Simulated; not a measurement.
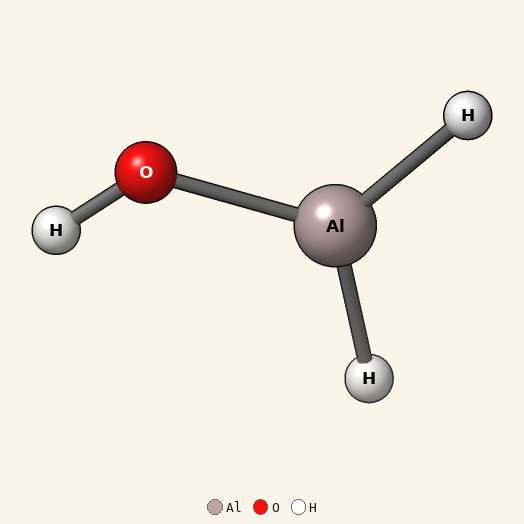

Computed geometry: PBE0-D4/def2-TZVP optimisation. Properties computed with RKS PBE0-D4/def2-TZVPP.

### Estimate the HOMO energy (Kohn–Sham orbital).

−8.37 eV.

### What is the HOMO–LUMO gap?

7.41 eV.

The PBE0-D4/def2-TZVPP run behind this (5 atoms in its input) took 0.2 s of wall time on 4 threads of AMD EPYC 9R45. The host was shared, and the program was a development build.
